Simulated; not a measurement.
**AlBH4S: density, localisation and related maps**

Input

```
crystal:
  periodic: [false, false, false]
  atoms:
    - { symbol: B, position_ang: [-1.3825, 0.2425, -0.4571] }
    - { symbol: S, position_ang: [0.1818, 0.6664, -1.3536] }
    - { symbol: Al, position_ang: [1.3778, -0.2304, 0.3147] }
    - { symbol: H, position_ang: [-1.9018, -0.7333, -0.6577] }
    - { symbol: H, position_ang: [-1.8998, 1.0727, 0.2519] }
    - { symbol: H, position_ang: [1.7792, -1.7696, 0.3009] }
    - { symbol: H, position_ang: [1.9065, 0.6837, 1.5554] }
basis:
  gaussian: { orbitals: "6-31G*" }
hamiltonian:
  xc: pbe0
relax:
  f_tol: 0.02
  max_steps: 50
output:
  orbitals: {}
```

Command:

```sh
dft run input.yaml --threads 1 --pin off --max-ram 2048MiB --backend cpu --events-out ev --progress --plain --runs-dir out
```

The fields are those of the relaxed geometry.

These are results of an electronic-structure code, RKS PBE0/6-31G*, not measurements.

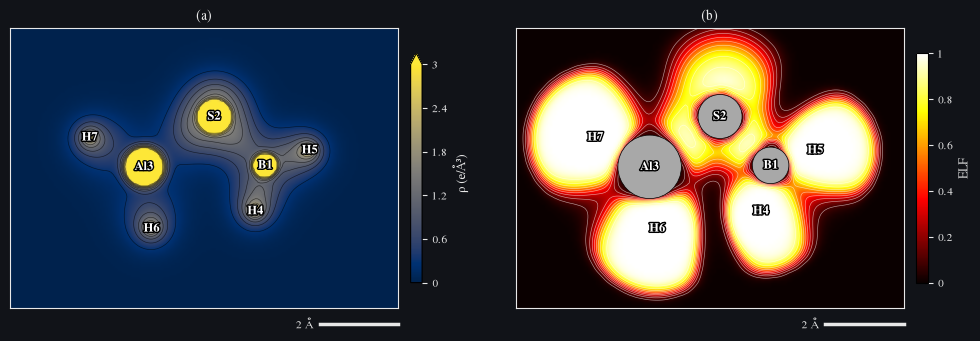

Figure 1. (a) electron density; (b) electron localisation function on the molecular plane. Grey discs cover the atomic cores in the ELF map.

> Describe what can be read from this map.

Atoms in the plane: B, S, Al and H. B–S (1.80 Å): ρ is about 1.2 e/Å³ halfway; the ELF peaks at about 0.95 between the atoms (localised, covalent bonding). Al–S (2.21 Å): the density is about 0.66 e/Å³ at the midpoint; the ELF peaks at about 0.90 in the valence shell of S, 1.0 Å from its nucleus, and is about 0.90 at the midpoint. B–H (1.20 Å): the density is about 1.2 e/Å³ at the midpoint; the ELF climbs to about 1 towards the hydrogen, as it does in any bond to H; a covalent bond by its length. Al–H (1.59 Å): ρ at the midpoint is about 0.53 e/Å³; the ELF climbs to about 1 towards the hydrogen. The ELF also peaks beside S2, away from the bonds: lone-pair regions.

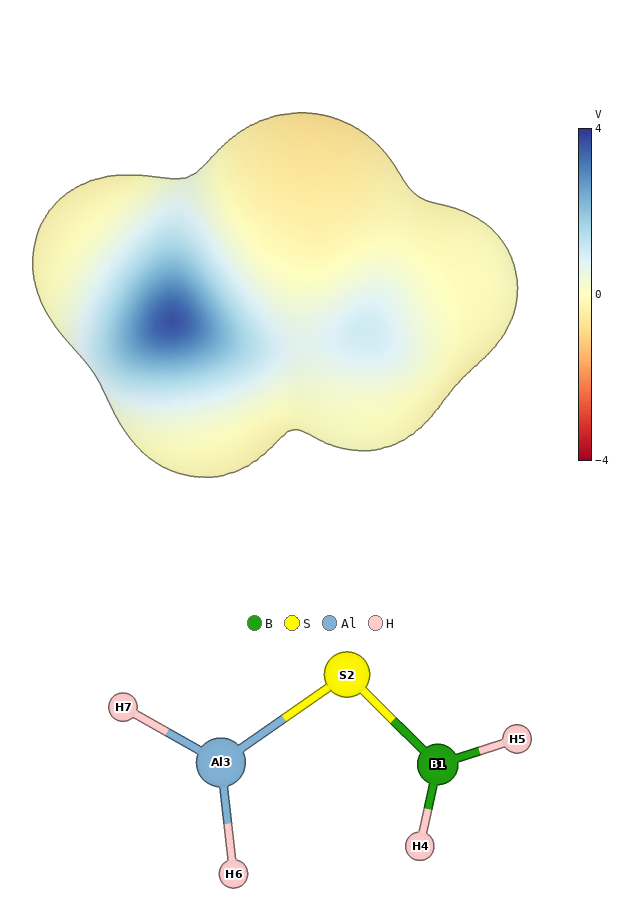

Figure 2. The electrostatic potential painted on the density surface at 0.002 e/bohr³, seen at a tilt; red is negative and blue positive. The bare structure is drawn below in the same view.

> Which sites attract a positive test charge, and which a negative one?

A positive charge is drawn to the negative regions and a negative charge to the positive ones. The most negative region (about −0.7 V, or −16 kcal/mol for a unit charge) lies over S2, the most positive (about +3.5 V, or +81 kcal/mol for a unit charge) over Al3.

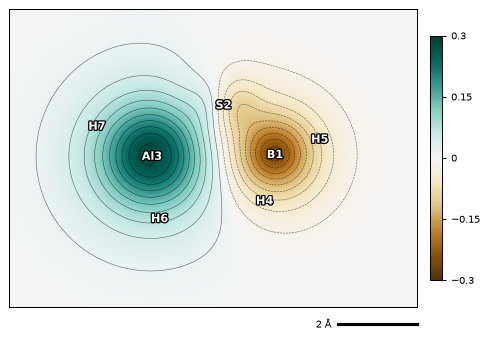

Figure 3. The LUMO on a plane 0.8 Å above the molecular plane (values in Å⁻³ᐟ²; the overall sign is arbitrary).

> What is the character of this orbital?

Its weight (Hirshfeld) is mainly on Al3 (about 65 %), B1 (about 15 %) and S2 (about 10 %); it changes sign across the molecular plane (π type); π-bonding across B1–S2. Its energy is −1.81 eV.

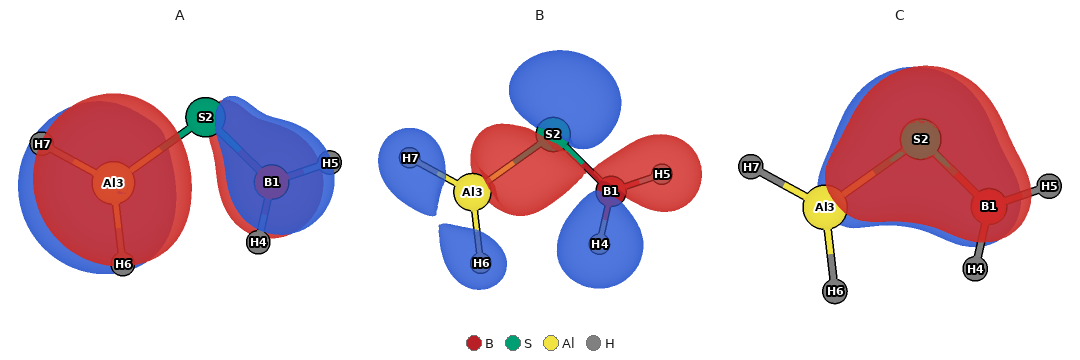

Figure 4. Three frontier orbitals at ±0.08 Å⁻³ᐟ² (red and blue are the two phases), in no order.

> Which picture is the HOMO−1, the HOMO and the LUMO?

C is the HOMO−1 (−8.45 eV). By Hirshfeld shares it lies mainly on S2 (about 75 %) and B1 (about 15 %); it changes sign across the molecular plane (π type). B is the HOMO (−8.14 eV). It lies mainly on S2 (about 55 %), Al3 (about 10 %), B1 (about 10 %), H4 (about 10 %) and H5 (about 5 %); it is symmetric in the molecular plane (an in-plane orbital: σ, lone-pair or in-plane π type). A is the LUMO (−1.81 eV). It lies mainly on Al3 (about 65 %), B1 (about 15 %) and S2 (about 10 %); it changes sign across the molecular plane (π type); π-bonding across B1–S2.

> What is the HOMO–LUMO gap?

6.33 eV between the orbital energies.

Cost: the PBE0/6-31G* relaxation behind this (7 atoms in its input) took 46 s on one thread of Arm Neoverse V1, with a peak memory of 0.13 GiB. The host was shared, and the program was a development build.
